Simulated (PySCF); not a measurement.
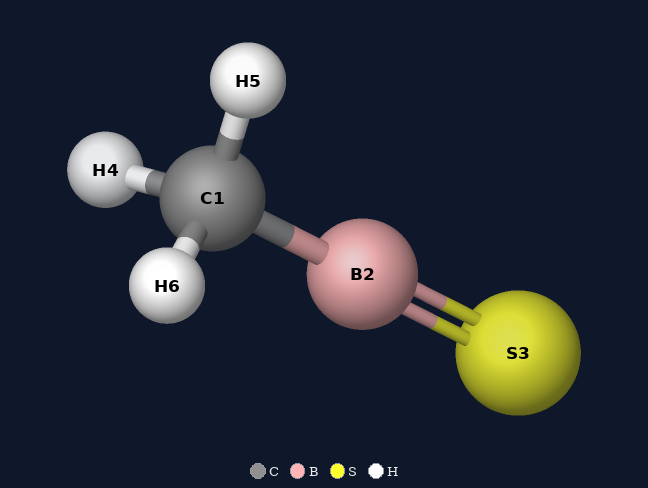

The geometry was computed by an optimisation with GFN2-xTB. No frequency run is at hand to confirm it as a minimum. Method: B3LYP/pcJ-1 indirect spin-spin coupling, non-relativistic, gas phase (PySCF 2.14.0). Isotopes: 11B, 13C, 1H, 33S.

Give the spin–spin coupling constants of these pairs, with the number of bonds between them: C1/H6, B2/S3, B2/H5, B2/H6, H4/H5, H4/H6, H5/H6, S3/H5, S3/H6.

```
  pair  bonds apart  J (Hz)
C1, H6            1   130.0
B2, S3            1     7.1
B2, H5            2    −7.6
B2, H6            2    −7.6
H4, H5            2   −18.2
H4, H6            2   −18.1
H5, H6            2   −18.1
S3, H5            3     1.3
S3, H6            3     1.3
```

The geometry is semi-empirical. Around B such bond lengths and angles can be off by a tenth of an ångström or more and by several degrees, and values that hang on the shape move with them.

Cost: the B3LYP/pcJ-1 indirect spin-spin coupling run behind this (6 atoms in its input) took 6.7 s (wall time) on one thread (processor not recorded).
